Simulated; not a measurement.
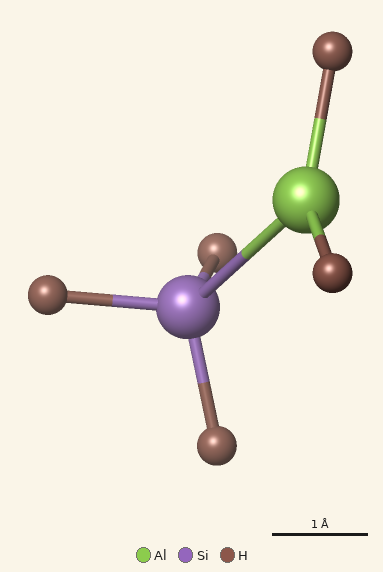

This is the input geometry for a relaxation of AlSiH5. The picture is a ball-and-stick view, seen from a free direction.

It is one of the separated reactants of a reaction.

All numbers below come from RKS PBE0-D4/def2-TZVP.

The input:
```yaml
crystal:
  periodic: [false, false, false]
  atoms:
    - {symbol: Al, position_ang: [-0.116766, -1.142334, -0.689676]}
    - {symbol: Si, position_ang: [1.124521, 0.859459, -1.404380]}
    - {symbol: H, position_ang: [-1.610098, -1.357938, -1.192463]}
    - {symbol: H, position_ang: [0.656639, -2.328472, 0.034459]}
    - {symbol: H, position_ang: [0.243578, 2.058582, -1.517504]}
    - {symbol: H, position_ang: [2.220484, 1.209591, -0.454153]}
    - {symbol: H, position_ang: [1.757206, 0.658069, -2.741996]}
basis:
  gaussian: {orbitals: def2-TZVP}
hamiltonian: {xc: pbe0, dispersion: d4}
relax: {f_tol: 0.005, max_steps: 200}
```

Launched with:
```bash
dft run in.yaml --threads 4 --pin off --events-out ev --progress --plain --max-ram 9574MiB
```

### What does the optimiser find from here?

Al1 moves most after the best rigid fit: 0.070 Å. Largest moves by element: Al 0.070 Å, H 0.030 Å, Si 0.009 Å. Some distances before and after: Al1–Si2 2.461 → 2.456 Å. Over 3 geometry steps the energy falls by 0.43 kcal/mol. The largest force component goes from 0.36 to 0.0034 eV/Å.

Final geometry:

```xyz
7

Al   -0.0924   -1.1628   -0.7520
Si    1.1271    0.8679   -1.4014
H    -1.6151   -1.3565   -1.1624
H     0.6373   -2.3200    0.0560
H     0.2381    2.0586   -1.5164
H     2.2228    1.2081   -0.4498
H     1.7578    0.6616   -2.7396
```

After the run, drawn alike:

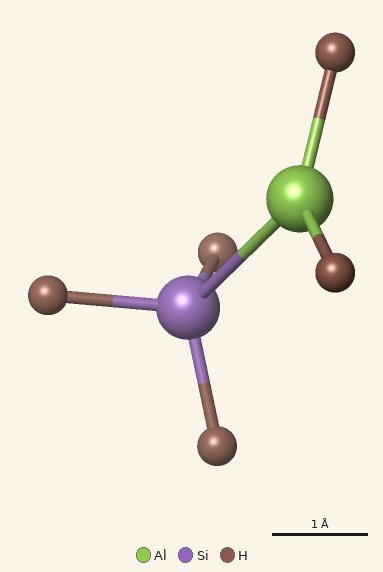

Time and hardware: the PBE0-D4/def2-TZVP relaxation behind this (7 atoms in its input) took 7 s of wall time on 4 threads of Intel Xeon at 2.5 GHz. The host was shared, so the time is rough. The program was a development build.
